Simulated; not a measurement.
# Bond angles in B₂O₃ glass

A B₂O₃ glass at 1.96 g/cm³. 65 atoms were held at 3000 K as a melt, then quenched to 300 K at 100 K/ps, with Guillot and Sator's pair potential (2007) with the boron terms of Wang and co-workers (2018); the structure is a snapshot at 300 K.

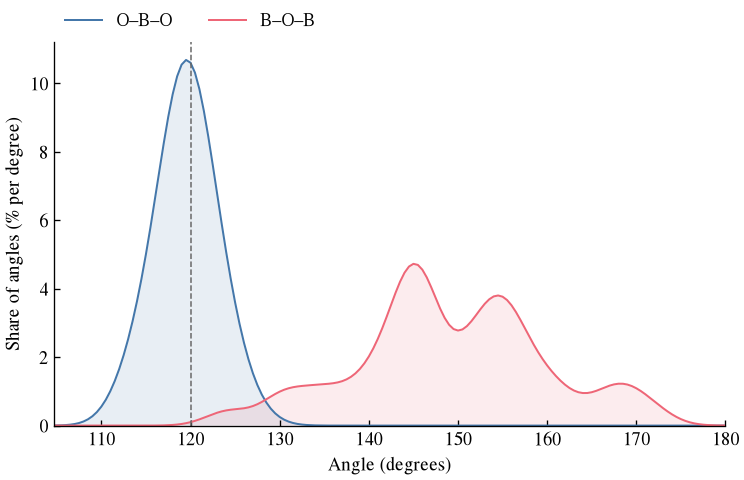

The O–B–O angles average 119.5° with a standard deviation of 2.9°; every B atom has three neighbours, and a flat triangle has 120.0° (dashed). The B–O–B angles average 149.1° with a standard deviation of 10.7°. So the units are much alike, while the way they join varies: that is where the disorder of the network sits. Real B₂O₃ glass holds many flat rings of three boron atoms (boroxol rings); in this cell there are none. The curves are smoothed by 2.5°.

Values given without a source come from calculations.

Measured cost: 8.8 s on 4 threads of Intel Xeon 6975P-C (Granite Rapids), shared host (SCF, r2SCAN, B2O3, 65 atoms, k-mesh 1×1×1, cutoff 500 eV).
